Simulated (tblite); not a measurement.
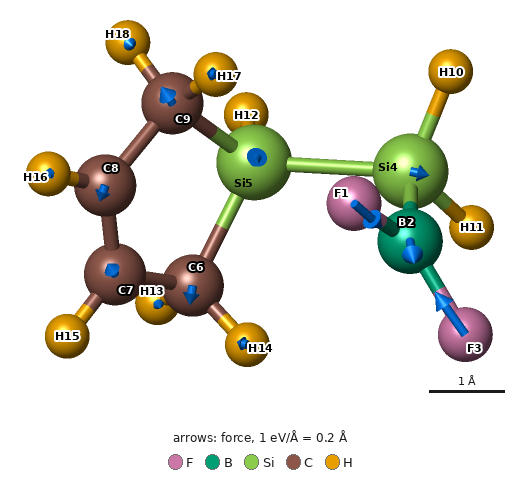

Starting geometry of C₄H₉BF₂Si₂ with the computed forces as blue arrows. A ball-and-stick model, seen face on.

All numbers below come from GFN2-xTB geometry optimisation, gas phase in tblite 0.8.0. 

Question: What follows when this structure is relaxed?

Answer: It isn't relaxed: the largest force vector, on F3, is 3.58 eV/Å. The final displacements follow the starting forces only in part (cosine between the two patterns 0.37). F1 moves most after the best rigid fit: 0.79 Å. By element the largest moves are F 0.79 Å, H 0.23 Å, B 0.19 Å, Si 0.12 Å, C 0.11 Å. Near-neighbour distances that change, for instance: B2–F3 1.463 → 1.323 Å, F1–B2 1.438 → 1.323 Å, Si4–Si5 2.231 → 2.333 Å, Si5–C9 1.844 → 1.919 Å. Among the angles between lasting bonds that change: F1–B2–F3 119.2° → 111.9°, H10–Si4–H11 110.4° → 104.3°, H17–C9–H18 110.7° → 106.1°. Among other motions, torsion angles change about B2–Si4 by about 30°. The energy falls by 22.0 kcal/mol in 88 geometry steps. Cost: 0.77 s on 1 thread of Arm Neoverse V1 (shared host).
